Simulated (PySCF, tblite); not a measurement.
# C₆H₁₁Cl: diradical character

Aim: compute the diradical character of C₆H₁₁Cl (`[CH2]CCCC[CH]Cl`).

Computed with tblite 0.8.0 and PySCF 2.14.0 and routines of our own; the level stands in each step. Atoms count from 0.

## 1. The system as given

18 atoms, charge 0, high-spin multiplicity 3; geometry from: distance geometry.

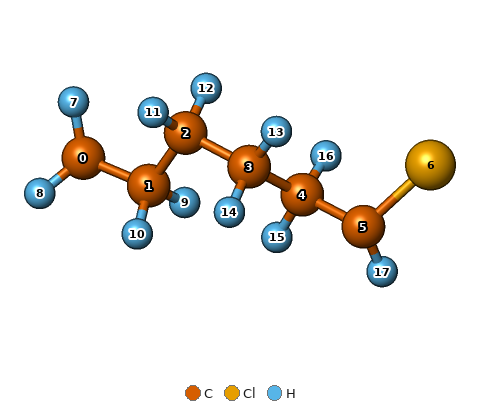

The starting geometry (carbon orange, chlorine amber, hydrogen blue).

## 2. Geometry optimisation with GFN2-xTB, multiplicity 3

The job: settings as JSON, then the geometry in Å.

```
{"job": {"kind": "relax", "method": "GFN2-xTB"}, "charge": 0, "multiplicity": 3}
C      2.876100    -0.273300    -0.822900
C      1.512300     0.227300    -0.408600
C      0.745500    -0.728600     0.431200
C     -0.583100    -0.118600     0.783200
C     -1.463800     0.228500    -0.363200
C     -2.770200     0.828500     0.156300
Cl    -4.015600    -0.396200     0.445300
H      3.091400    -1.291800    -0.453800
H      3.620200     0.485400    -0.561500
H      0.951000     0.400400    -1.374100
H      1.581100     1.219000     0.084200
H      1.246200    -0.976100     1.400700
H      0.505000    -1.667200    -0.118300
H     -1.168600    -0.743400     1.488200
H     -0.361000     0.836600     1.332900
H     -0.937300     1.005100    -0.993300
H     -1.755000    -0.615300    -1.016300
H     -3.074300     1.579800    -0.616700
```

Started as:

```console
> OMP_NUM_THREADS=1 python exch_run.py task.json out
```

One launch serves the whole session: the jobs run in the order shown.

The log of the run:

```text
step      E/eV     max force
  0    -620.80948    3.259
  1    -621.17782    1.499
  2    -621.33058    0.960
  3    -621.47388    0.861
  4    -621.57409    0.623
  5    -621.63034    0.518
  6    -621.66352    0.486
  7    -621.68897    0.365
  8    -621.70307    0.302
  9    -621.71227    0.252
 10    -621.72147    0.226
 11    -621.73039    0.203
 12    -621.73691    0.178
 13    -621.74126    0.129
 14    -621.74460    0.149
 15    -621.74736    0.128
 16    -621.74950    0.135
 17    -621.75139    0.131
 18    -621.75331    0.117
 19    -621.75502    0.098
 20    -621.75625    0.093
 21    -621.75723    0.083
 22    -621.75842    0.077
 23    -621.76005    0.104
 24    -621.76195    0.101
 25    -621.76381    0.114
 26    -621.76555    0.098
 27    -621.76725    0.092
 28    -621.76908    0.102
 29    -621.77080    0.119
 30    -621.77228    0.097
 31    -621.77349    0.090
 32    -621.77478    0.081
 33    -621.77575    0.077
 34    -621.77683    0.079
 35    -621.77765    0.075
 36    -621.77835    0.074
 37    -621.77888    0.065
 38    -621.77939    0.057
 39    -621.77991    0.075
 40    -621.78052    0.064
 41    -621.78109    0.067
 42    -621.78157    0.060
 43    -621.78221    0.069
 44    -621.78290    0.068
 45    -621.78348    0.054
 46    -621.78389    0.056
 47    -621.78431    0.053
 48    -621.78488    0.068
 49    -621.78552    0.077
 50    -621.78606    0.058
 51    -621.78650    0.075
 52    -621.78691    0.060
 53    -621.78746    0.049
 54    -621.78792    0.058
 55    -621.78843    0.059
 56    -621.78895    0.074
 57    -621.78960    0.083
 58    -621.79021    0.065
 59    -621.79061    0.043
 60    -621.79087    0.043
 61    -621.79116    0.054
 62    -621.79160    0.064
 63    -621.79213    0.070
 64    -621.79255    0.042
 65    -621.79276    0.034
 66    -621.79292    0.030
 67    -621.79305    0.025
 68    -621.79317    0.024
 69    -621.79324    0.018
```

Along the way: (not every step is listed)

```tsv
step	energy from step 0 (eV)	largest force (eV/Å)
0	0.0000	3.2589
1	-0.3683	1.4991
2	-0.5211	0.9598
3	-0.6644	0.8612
4	-0.7646	0.6230
5	-0.8209	0.5183
6	-0.8540	0.4863
7	-0.8795	0.3648
8	-0.8936	0.3021
13	-0.9318	0.1285
18	-0.9438	0.1166
23	-0.9506	0.1044
28	-0.9596	0.1017
33	-0.9663	0.0768
38	-0.9699	0.0565
43	-0.9727	0.0694
48	-0.9754	0.0684
53	-0.9780	0.0487
58	-0.9807	0.0654
63	-0.9827	0.0700
64	-0.9831	0.0424
65	-0.9833	0.0343
66	-0.9834	0.0303
67	-0.9836	0.0255
68	-0.9837	0.0239
69	-0.9838	0.0182
```

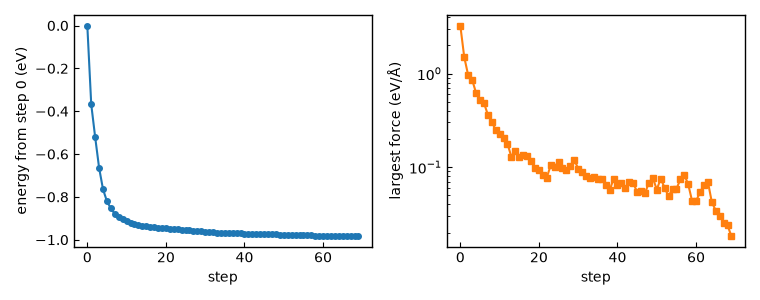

Energy and largest force along the relaxation.

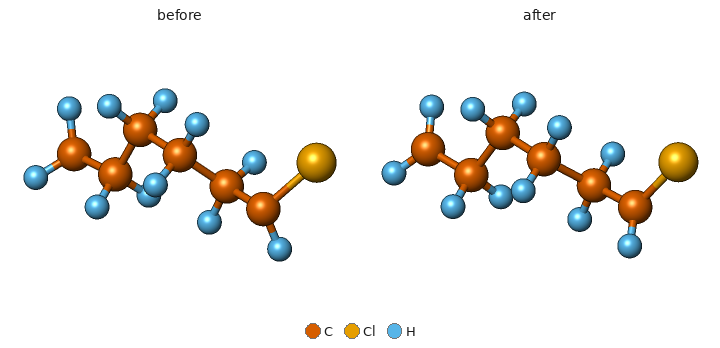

The geometry before (left) and after (right).

Close pairs (by a distance rule), those that changed most:

```tsv
bond	before (Å)	after (Å)	change (Å)
C5–Cl6	1.770	1.698	-0.072
C3–C4	1.487	1.547	+0.060
C4–C5	1.529	1.476	-0.053
C1–C2	1.486	1.531	+0.045
C5–H17	1.120	1.076	-0.044
C4–H15	1.130	1.091	-0.039
C0–C1	1.511	1.472	-0.038
C0–H7	1.105	1.072	-0.032
```

The next job starts from the end point, and lists it.

## 3. Geometry optimisation at PBE0-D3(BJ)/def2-SVP, multiplicity 3

The job: settings as JSON, then the geometry in Å.

```
{"job": {"kind": "geom", "xc": "PBE0", "basis": "def2-SVP", "d3": "d3bj", "grid": 1, "mult": 3}, "charge": 0, "multiplicity": 3}
C      2.957839    -0.293301    -0.540564
C      1.612457     0.277015    -0.360325
C      0.684659    -0.650885     0.428344
C     -0.671374    -0.027039     0.747438
C     -1.559994     0.159108    -0.504924
C     -2.900858     0.673074    -0.164766
Cl    -4.053562    -0.394310     0.480083
H      3.101930    -1.355650    -0.544806
H      3.796292     0.341974    -0.746608
H      1.156373     0.480060    -1.343350
H      1.683210     1.247153     0.144490
H      1.175386    -0.907958     1.369931
H      0.537125    -1.577237    -0.130413
H     -1.205809    -0.674443     1.445611
H     -0.528509     0.942297     1.229532
H     -1.081629     0.867742    -1.183088
H     -1.647516    -0.807569    -1.006989
H     -3.073638     1.712703     0.050390
```

The log of the run:

```text
step   0  E = -694.60334949  max force = 0.016029
step   1  E = -694.60555692  max force = 0.005392
step   2  E = -694.60568877  max force = 0.002031
step   3  E = -694.60573045  max force = 0.004369
step   4  E = -694.60586818  max force = 0.001246
step   5  E = -694.60591369  max force = 0.000567
step   6  E = -694.60599024  max force = 0.000611
step   7  E = -694.60600829  max force = 0.000418
step   8  E = -694.60601784  max force = 0.000449
optimisation converged
```

Wall time 4.4 min (1 thread of Intel Xeon at 2.70GHz, shared host); peak memory 0.67 GiB.

Relaxation path:

```tsv
step	energy from step 0 (eV)	largest force component (eV/Å)
0	0.0000	0.8242
1	-0.0601	0.2773
2	-0.0637	0.1044
3	-0.0648	0.2247
4	-0.0685	0.0641
5	-0.0698	0.0292
6	-0.0719	0.0314
7	-0.0723	0.0215
8	-0.0726	0.0231
```

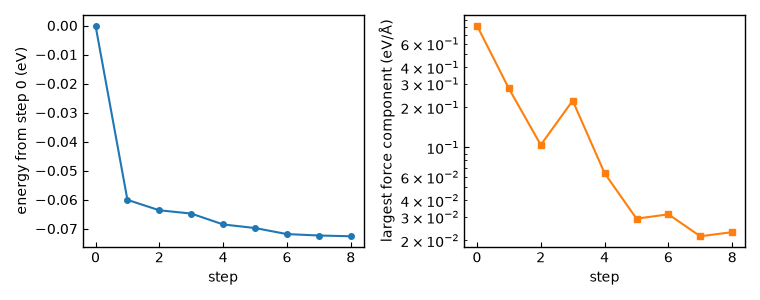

Energy and force, step by step.

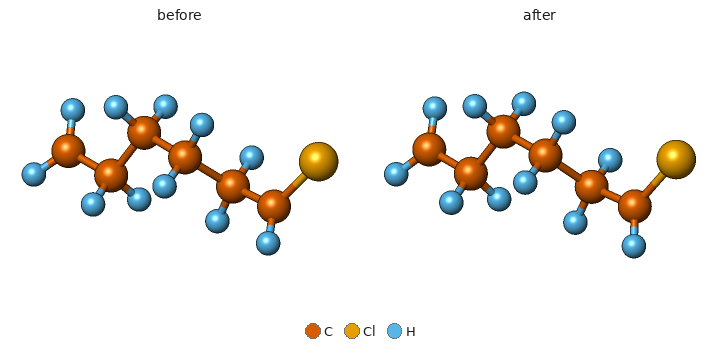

Before and after, at one scale.

Distances of close pairs at the start and the end, largest changes first:

```tsv
bond	before (Å)	after (Å)	change (Å)
C0–H7	1.072	1.094	+0.022
C0–H8	1.072	1.093	+0.021
C5–Cl6	1.698	1.717	+0.019
C5–H17	1.076	1.092	+0.017
C2–H12	1.092	1.105	+0.013
C4–H16	1.093	1.106	+0.013
C3–H14	1.092	1.104	+0.012
C0–C1	1.472	1.484	+0.012
```

The final coordinates are the input of the step that follows.

```tsv
at the end point	value
point group (found at 0.08 Å tolerance)	C1
dipole moment (D)	n/a
⟨S²⟩	2.009
```

## 4. Diradical character: CASSCF and SC-NEVPT2/def2-SVP (2,2), geometry of multiplicity 3

The job: settings as JSON, then the geometry in Å.

```
{"job": {"kind": "cas", "basis": "def2-SVP", "active": "magnetic"}, "charge": 0, "high_spin_multiplicity": 3}
C      2.961292    -0.326947    -0.583933
C      1.620908     0.261716    -0.338710
C      0.691234    -0.641071     0.467839
C     -0.679951    -0.047873     0.765634
C     -1.543011     0.203600    -0.479931
C     -2.913559     0.683976    -0.181499
Cl    -4.022035    -0.386449     0.575314
H      3.094748    -1.411631    -0.632237
H      3.798816     0.300742    -0.897777
H      1.143015     0.507486    -1.311597
H      1.724860     1.237982     0.171714
H      1.184868    -0.889701     1.422336
H      0.566982    -1.600754    -0.066238
H     -1.234354    -0.731716     1.428869
H     -0.566686     0.897594     1.324989
H     -1.062916     0.950362    -1.133615
H     -1.603403    -0.735084    -1.061471
H     -3.178425     1.740500    -0.099703
```

Level: CASSCF and SC-NEVPT2/def2-SVP spin states, gas phase.

The log of the run:

```text
start orbitals: natural orbitals of the high-spin HF determinant (converged)
active space: 2 electrons in 2 orbitals, 31 closed; orbitals optimised for multiplicities 3 1
macro   0  E = -692.7015264557  dE =  0.000e+00  |g| = 1.847e-02
macro   1  E = -692.7016057538  dE = -7.930e-05  |g| = 8.490e-03
macro   2  E = -692.7016276440  dE = -2.189e-05  |g| = 3.844e-03
macro   3  E = -692.7016300015  dE = -2.357e-06  |g| = 1.593e-03
macro   4  E = -692.7016307103  dE = -7.088e-07  |g| = 6.271e-04
macro   5  E = -692.7016308341  dE = -1.238e-07  |g| = 3.369e-04
macro   6  E = -692.7016308562  dE = -2.205e-08  |g| = 1.018e-04
CASSCF converged, mean energy = -692.7016308562
2S+1 = 3  root 0  E(CAS) = -692.70164195  E(NEVPT2) = -693.64633454  occupations 1.000 1.000
2S+1 = 1  root 0  E(CAS) = -692.70161977  E(NEVPT2) = -693.64631088  occupations 1.007 0.993
2S+1 = 1  root 1  E(CAS) = -692.27638900  E(NEVPT2) = -693.45543772  occupations 2.000 0.000
2S+1 = 1  root 2  E(CAS) = -692.25137030  E(NEVPT2) = -693.47459979  occupations 2.000 0.000
D(spin-spin) = -0.0127 cm-1, E/D = 0.021
D(spin-orbit) = 0.0000 cm-1, D(total) = -0.0127 cm-1, E/D = 0.023
```

It took 22 s on 1 thread of Intel Xeon at 2.70GHz, shared host; peak memory 0.51 GiB.

In short:

```tsv
quantity	value
J (CASSCF)	2 cm⁻¹
J (NEVPT2)	3 cm⁻¹
low less high spin (NEVPT2)	0.0 kcal/mol
diradical index y0	0.99
zero-field D	-0.013 cm⁻¹
```

Mulliken spin populations of the high-spin state:

C0 0.96; C1 0.00; C2 0.00; C3 0.01; C4 0.00; C5 0.91; Cl6 0.06; H7 0.01; H8 0.01; H9 0.02; H10 0.01; H11 0.00; H12 0.00; H13 0.00; H14 0.00; H15 0.00; H16 0.01; H17 0.01

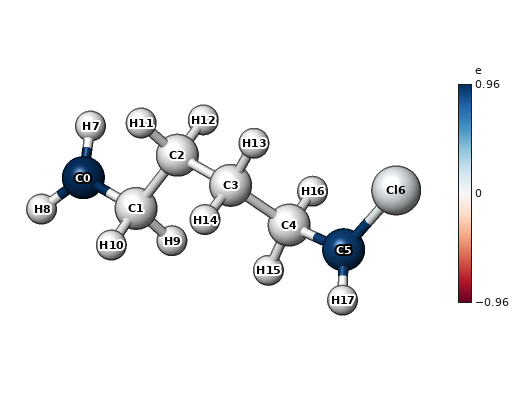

Mulliken spin populations of the high-spin state, as colours on the atoms.

## 5. Diradical character: TPSS/def2-SVP, geometry of multiplicity 3

The job, as its differences from that of step 4:

```diff
@@ -1,2 +1,2 @@
-{"job": {"kind": "cas", "basis": "def2-SVP", "active": "magnetic"}, "charge": 0, "high_spin_multiplicity": 3}
+{"job": {"kind": "bs", "xc": "TPSS", "basis": "def2-SVP", "rks": true, "grid": 2}, "charge": 0, "high_spin_multiplicity": 3}
 C      2.961292    -0.326947    -0.583933
```

Method: TPSS/def2-SVP high-spin, broken-symmetry and restricted single points, gas phase.

The log of the run:

```text
high-spin state, multiplicity 3
final grid: 138088 points
cycle   1  E = -695.0934576648  dE = -2.783e-02  |g| = 9.214e-02  |ddm| = 5.768e-01
cycle   2  E = -695.0871728571  dE =  6.285e-03  |g| = 1.391e-01  |ddm| = 2.652e-01
cycle   3  E = -695.0981601806  dE = -1.099e-02  |g| = 1.559e-02  |ddm| = 1.728e-01
cycle   4  E = -695.0982918263  dE = -1.316e-04  |g| = 4.600e-03  |ddm| = 2.576e-02
cycle   5  E = -695.0983047666  dE = -1.294e-05  |g| = 2.426e-03  |ddm| = 8.454e-03
cycle   6  E = -695.0983083183  dE = -3.552e-06  |g| = 7.264e-04  |ddm| = 4.296e-03
cycle   7  E = -695.0983086318  dE = -3.136e-07  |g| = 3.727e-04  |ddm| = 1.226e-03
cycle   8  E = -695.0983087122  dE = -8.040e-08  |g| = 8.500e-05  |ddm| = 5.562e-04
cycle   9  E = -695.0983087161  dE = -3.849e-09  |g| = 3.567e-05  |ddm| = 1.613e-04
converged SCF energy = -695.0983087161

broken-symmetry state, M_S = 0, start: spins of the second site flipped
final grid: 138088 points
cycle   1  E = -695.0980870440  dE = -3.495e-03  |g| = 1.140e-02  |ddm| = 1.382e-01
cycle   2  E = -695.0982449083  dE = -1.579e-04  |g| = 6.207e-03  |ddm| = 2.456e-02
cycle   3  E = -695.0982459305  dE = -1.022e-06  |g| = 7.784e-03  |ddm| = 1.702e-02
cycle   4  E = -695.0982823169  dE = -3.639e-05  |g| = 1.006e-03  |ddm| = 9.870e-03
cycle   5  E = -695.0982828352  dE = -5.184e-07  |g| = 5.779e-04  |ddm| = 2.310e-03
cycle   6  E = -695.0982830187  dE = -1.835e-07  |g| = 1.888e-04  |ddm| = 7.949e-04
cycle   7  E = -695.0982830382  dE = -1.951e-08  |g| = 4.373e-05  |ddm| = 3.383e-04
cycle   8  E = -695.0982830394  dE = -1.164e-09  |g| = 2.089e-05  |ddm| = 8.945e-05
converged SCF energy = -695.0982830394

<S^2> high spin = 2.0094, broken symmetry = 1.0093
E(HS) - E(BS) = -5.64 cm-1
J_noodleman = 5.64 cm-1
J_unprojected = 2.82 cm-1
J_yamaguchi = 5.63 cm-1

restricted closed-shell singlet
final grid: 138088 points
cycle   1  E = -683.6385079856  dE =  1.107e+01  |g| = 3.893e+00  |ddm| = 1.220e+01
cycle   2  E = -540.8754630836  dE =  1.428e+02  |g| = 1.475e+01  |ddm| = 6.877e+01
cycle   3  E = -609.4281861058  dE = -6.855e+01  |g| = 1.023e+01  |ddm| = 4.026e+01
cycle   4  E = -661.2573955366  dE = -5.183e+01  |g| = 7.689e+00  |ddm| = 2.714e+01
cycle   5  E = -688.3005815770  dE = -2.704e+01  |g| = 3.296e+00  |ddm| = 3.202e+01
cycle   6  E = -693.4464210949  dE = -5.146e+00  |g| = 1.935e+00  |ddm| = 1.151e+01
cycle   7  E = -694.4466587153  dE = -1.000e+00  |g| = 1.118e+00  |ddm| = 4.502e+00
cycle   8  E = -694.6002664324  dE = -1.536e-01  |g| = 9.403e-01  |ddm| = 2.769e+00
cycle   9  E = -694.6943814903  dE = -9.412e-02  |g| = 7.132e-01  |ddm| = 2.434e+00
cycle  10  E = -694.6984680683  dE = -4.087e-03  |g| = 7.190e-01  |ddm| = 2.449e+00
cycle  11  E = -694.7287450691  dE = -3.028e-02  |g| = 6.423e-01  |ddm| = 2.431e+00
cycle  12  E = -694.7285524636  dE =  1.926e-04  |g| = 6.877e-01  |ddm| = 2.413e+00
cycle  13  E = -694.7337356982  dE = -5.183e-03  |g| = 6.302e-01  |ddm| = 2.418e+00
cycle  14  E = -694.7150073319  dE =  1.873e-02  |g| = 6.946e-01  |ddm| = 2.432e+00
cycle  15  E = -694.7284958408  dE = -1.349e-02  |g| = 6.400e-01  |ddm| = 2.425e+00
cycle  16  E = -694.7358061265  dE = -7.310e-03  |g| = 6.242e-01  |ddm| = 6.332e-02
cycle  17  E = -694.6934887551  dE =  4.232e-02  |g| = 7.233e-01  |ddm| = 2.448e+00
cycle  18  E = -694.6824500791  dE =  1.104e-02  |g| = 7.535e-01  |ddm| = 1.386e-01
cycle  19  E = -694.7176953649  dE = -3.525e-02  |g| = 6.925e-01  |ddm| = 2.151e-01
cycle  20  E = -694.7128170833  dE =  4.878e-03  |g| = 6.745e-01  |ddm| = 2.425e+00
cycle  21  E = -694.7012896229  dE =  1.153e-02  |g| = 6.982e-01  |ddm| = 7.300e-02
cycle  22  E = -694.6582252609  dE =  4.306e-02  |g| = 7.993e-01  |ddm| = 2.427e+00
cycle  23  E = -694.6322082574  dE =  2.602e-02  |g| = 8.460e-01  |ddm| = 1.203e-01
cycle  24  E = -694.6928016625  dE = -6.059e-02  |g| = 7.381e-01  |ddm| = 2.819e-01
cycle  25  E = -694.6982895599  dE = -5.488e-03  |g| = 6.995e-01  |ddm| = 2.420e+00
cycle  26  E = -694.6946529461  dE =  3.637e-03  |g| = 7.260e-01  |ddm| = 2.095e-01
cycle  27  E = -694.7228754557  dE = -2.822e-02  |g| = 6.646e-01  |ddm| = 1.830e-01
cycle  28  E = -694.7153957252  dE =  7.480e-03  |g| = 6.907e-01  |ddm| = 2.436e+00
cycle  29  E = -694.6577675834  dE =  5.763e-02  |g| = 7.811e-01  |ddm| = 2.438e+00
cycle  30  E = -694.6305030776  dE =  2.726e-02  |g| = 8.301e-01  |ddm| = 1.808e-01
cycle  31  E = -694.6966602953  dE = -6.616e-02  |g| = 7.255e-01  |ddm| = 2.444e+00
cycle  32  E = -694.5049965170  dE =  1.917e-01  |g| = 1.036e+00  |ddm| = 7.347e-01
cycle  33  E = -694.6110140663  dE = -1.060e-01  |g| = 8.779e-01  |ddm| = 4.099e-01
cycle  34  E = -694.6506175935  dE = -3.960e-02  |g| = 7.896e-01  |ddm| = 2.476e+00
cycle  35  E = -694.6804335361  dE = -2.982e-02  |g| = 7.364e-01  |ddm| = 1.452e-01
SCF not converged, last energy = -694.6804335361
restart with level shift 0.3
final grid: 138088 points
cycle   1  E = -693.8668636157  dE =  8.376e-01  |g| = 1.791e+00  |ddm| = 2.770e+00
cycle   2  E = -682.3072072424  dE =  1.156e+01  |g| = 4.499e+00  |ddm| = 1.014e+01
cycle   3  E = -694.1400431896  dE = -1.183e+01  |g| = 1.509e+00  |ddm| = 9.404e+00
cycle   4  E = -694.5955623343  dE = -4.555e-01  |g| = 8.902e-01  |ddm| = 8.506e-01
cycle   5  E = -694.7586802374  dE = -1.631e-01  |g| = 5.808e-01  |ddm| = 6.550e-01
cycle   6  E = -695.0183626682  dE = -2.597e-01  |g| = 3.089e-01  |ddm| = 1.626e+00
cycle   7  E = -694.8682878346  dE =  1.501e-01  |g| = 7.624e-01  |ddm| = 7.330e-01
cycle   8  E = -694.6985496593  dE =  1.697e-01  |g| = 9.393e-01  |ddm| = 5.099e-01
cycle   9  E = -694.5919772364  dE =  1.066e-01  |g| = 9.944e-01  |ddm| = 3.483e-01
cycle  10  E = -694.5622794701  dE =  2.970e-02  |g| = 9.828e-01  |ddm| = 2.068e-01
...
cycle  60  E = -694.8014853904  dE = -2.751e-01  |g| = 4.541e-01  |ddm| = 1.133e+00
cycle  61  E = -694.5469856603  dE =  2.545e-01  |g| = 1.108e+00  |ddm| = 2.356e+00
cycle  62  E = -694.4711111657  dE =  7.587e-02  |g| = 1.107e+00  |ddm| = 3.576e-01
cycle  63  E = -694.4407292711  dE =  3.038e-02  |g| = 1.116e+00  |ddm| = 1.910e-01
cycle  64  E = -694.4210112989  dE =  1.972e-02  |g| = 1.133e+00  |ddm| = 1.177e-01
cycle  65  E = -694.4122734171  dE =  8.738e-03  |g| = 1.143e+00  |ddm| = 6.261e-02
cycle  66  E = -694.4082143272  dE =  4.059e-03  |g| = 1.147e+00  |ddm| = 3.912e-02
cycle  67  E = -694.4129008650  dE = -4.687e-03  |g| = 1.141e+00  |ddm| = 4.211e-02
cycle  68  E = -694.4761567379  dE = -6.326e-02  |g| = 1.054e+00  |ddm| = 2.253e-01
cycle  69  E = -694.7821946285  dE = -3.060e-01  |g| = 4.884e-01  |ddm| = 1.193e+00
cycle  70  E = -694.4427875638  dE =  3.394e-01  |g| = 1.169e+00  |ddm| = 2.452e+00
SCF not converged, last energy = -694.4427875638
```

It took 7.1 min on 1 thread of Intel Xeon at 2.70GHz, shared host; peak memory 0.59 GiB.

The closed-shell SCF did not converge, so its energy is left aside; the high-spin and broken-symmetry states did.

From this job:

```tsv
quantity	value
J (Yamaguchi)	6 cm⁻¹
low less high spin, projected	0.0 kcal/mol
```

(Part 1 of 2 ends here.)
